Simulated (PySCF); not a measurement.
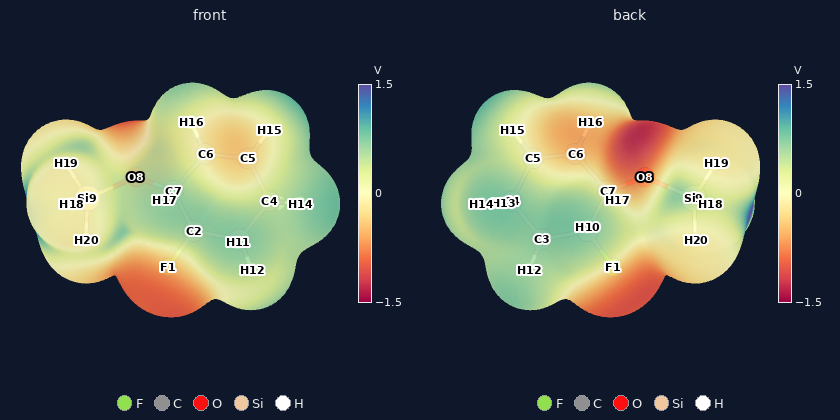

Figure 1: C$_{6}$H$_{11}$FOSi. The electrostatic potential painted on the density surface at 0.002 e/bohr³, seen from the front and from behind; red is negative and blue positive.

Geometry: GFN2-xTB.

Computed with PySCF 2.14.0, PBE0/pcSseg-1, SCF density, gas phase, non-relativistic.

Input

```
{"job": {"kind": "nmr", "xc": "PBE0", "basis": "pcSseg-1"}, "charge": 0, "multiplicity": 1}
F      0.570050    -1.596883    -1.318812
C     -0.172242    -0.860875    -0.411902
C     -1.502559    -0.483772    -1.046945
C     -2.379111     0.241791    -0.031535
C     -1.603036     1.291959     0.699661
C     -0.283129     1.363350     0.694423
C      0.614713     0.388733    -0.016352
O      1.683258     0.080147     0.827691
Si     3.111959    -0.606357     0.476139
H     -0.306423    -1.503541     0.466492
H     -1.302117     0.167808    -1.900041
H     -1.995901    -1.384343    -1.415269
H     -2.779961    -0.470111     0.697410
H     -3.233179     0.698728    -0.536319
H     -2.184224     2.012320     1.257484
H      0.245807     2.126613     1.244851
H      1.005834     0.847336    -0.939976
H      3.767122     0.118033    -0.617795
H      3.750740    -0.407347     1.768044
H      2.987249    -2.012909     0.099716
```

Command:

```sh
OMP_NUM_THREADS=1 python probes_run.py task.json out
```

> Which sites attract a positive test charge, and which a negative one?

A positive charge is drawn to the negative regions and a negative charge to the positive ones. The most negative region (about −1.3 V) lies over O8, the most positive (about +1.4 V) over Si9. O8 is a likely acceptor of a hydrogen bond.

> How polar is the molecule by this calculation?

Its dipole moment is 1.96 D.

Timing: the PBE0/pcSseg-1 NMR shielding run behind this (20 atoms in its input) needed 1.7 min of wall time on one thread of Arm Neoverse N1, with a peak memory of 1 GiB. The host was shared with other jobs, which can slow a run.
